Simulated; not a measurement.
# Single-point calculation, with input and output: NO₂ (charge −1)

NO₂, charge −1, computed with r2SCAN0/6-311+G**, RKS, dispersion D4.

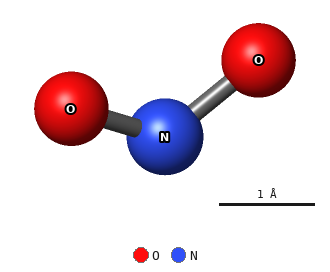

*The structure as given in the input (ball-and-stick view, seen at a tilt).*

The input:
```yaml
crystal:
  periodic: [false, false, false]
  atoms:
    - {symbol: O, position_ang: [0.777050, 4.190730, 0.824800]}
    - {symbol: N, position_ang: [0.540570, 2.957140, 0.624940]}
    - {symbol: O, position_ang: [1.393870, 2.302220, -0.053860]}
basis:
  gaussian: {orbitals: 6-311+G_st__st_.json}
total_charge: -1
hamiltonian: {xc: {name: r2SCAN0}, dispersion: d4}
```

Hardware: 1 thread of Intel Xeon @ 2.70GHz, 189 GiB of memory available, shared host.

Launch command:
```bash
dft run input.yaml --threads 1 --pin off --max-ram 2610MiB --events-out events.jsonl --progress --plain --runs-dir runs
```

What the program printed:
```
Functional definition: r2SCAN0
  name "r2SCAN0"
  parameter a = 0.25
  parameter k0 = 0.174
  parameter k1 = 0.065
  parameter a1 = 4.9479
  exchange = (1 - a)*r2scan_x(k0 = k0, k1 = k1, a1 = a1) + a*exact_x
  correlation = r2scan_c
560 factors; their error is unknown
mean field evaluation 1: about -5578.6906 eV, gradient 3.1e1 eV
mean field evaluation 2: about -5576.1647 eV, gradient 5.1e1 eV
mean field evaluation 4: about -5580.4018 eV, gradient 1.8e0 eV
mean field evaluation 8: about -5580.3893 eV, gradient 1.7e-1 eV
mean field -5580.38931103 eV, -205.0755246567 hartree, gradient 4.0e-5 eV, S^2 0.000000; 0 other end points of the search recorded, 0 dependent functions left out
reference -5580.38931924 eV, -205.0755249584 hartree; 12, 12 occupied and 54, 54 virtual orbitals, 560 factors
Total energy: -5580.39808199 eV, -205.0758469835 hartree
```

Results in brief:

| quantity | value |
| --- | --- |
| outcome | converged |
| total energy | −205.075847 hartree |
| SCF energy | −205.075525 hartree |
| dispersion energy | −0.000322 hartree |
| basis functions | 66 |
| SCF solution under orbital rotations | stable |
| wall time | 1.1 s |
| peak memory | 0.12 GiB |
